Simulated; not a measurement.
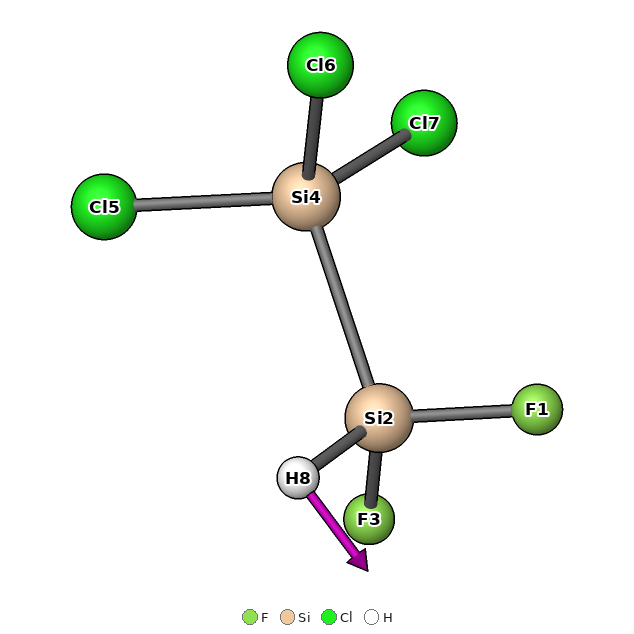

The arrows show one normal mode. Harmonic vibrations computed with RKS PBE0-D4/def2-TZVP at a stationary point of the same level.

Q: Describe the motion.

A: Mostly H–Si–Si bending.

Q: At what wavenumber does it lie?

A: 815 cm⁻¹; it is mode 15 of 18 counted from the lowest.

Run time: the PBE0-D4/def2-TZVP vibrational analysis behind this (8 atoms in its input) took 2.8 min of wall time on one NVIDIA H100 GPU, with 2 threads of AMD EPYC 7R13. The host and GPU were shared, and the program was a development build.
